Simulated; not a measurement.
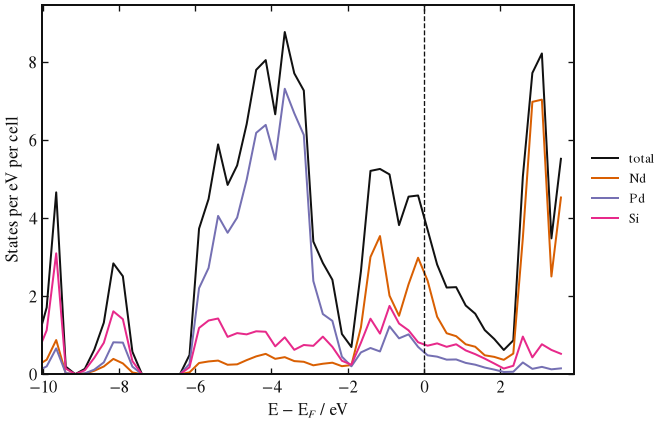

Density of states. Energies are counted from the Fermi level. The partial curves are projected on Löwdin-orthogonalised atomic shells.

System: NdSi2Pd2, space group P1 (No. 1), 5 atoms in the cell.

```xyz
5
Lattice="-0.0035 4.1874 -0.0087 4.2107 -0.0035 -0.0022 2.1062 2.1022 -5.0085" Properties=species:S:1:pos:R:3 pbc="T T T"
Pd    2.2070    4.1662   -2.4928
Pd    4.2124    1.9028   -2.4244
Nd    4.1977    3.9268   -0.0196
Si    2.0313    1.9915   -1.3229
Si    4.2537    4.2795   -3.9396
```

Level of theory: DFT with r2SCAN, PAW plane waves, Ueff = 4.1 eV on Nd f; Ueff = 0.9 eV on Pd d, no spin polarisation, 5×5×4 k mesh, 500 eV cutoff, Fermi-Dirac smearing of 0.038 eV.

> What is the density of states at the Fermi level?

It is a metal. The density of states at the Fermi level is about 4.1 per eV and cell (mean within 0.25 eV), or 0.83 per atom.

> Which states dominate at the Fermi level?

By projected weight, the states within 0.3 eV of the Fermi level are Nd (65 %), Si (20 %) and Pd (15 %).

The open f shell carries no moment in this run, so this isn't likely the ground state. This magnetic state lies 835 meV an atom above the lowest one found. The atoms aren't at rest in this cell (largest force 1.7 eV/Å), so the relaxed material can differ. Spin-orbit coupling is left out, which matters for Nd.

Run time: the run behind this (5 atoms in its input) took 3.1 min (wall time) on one thread (processor not recorded). The program was a development build.
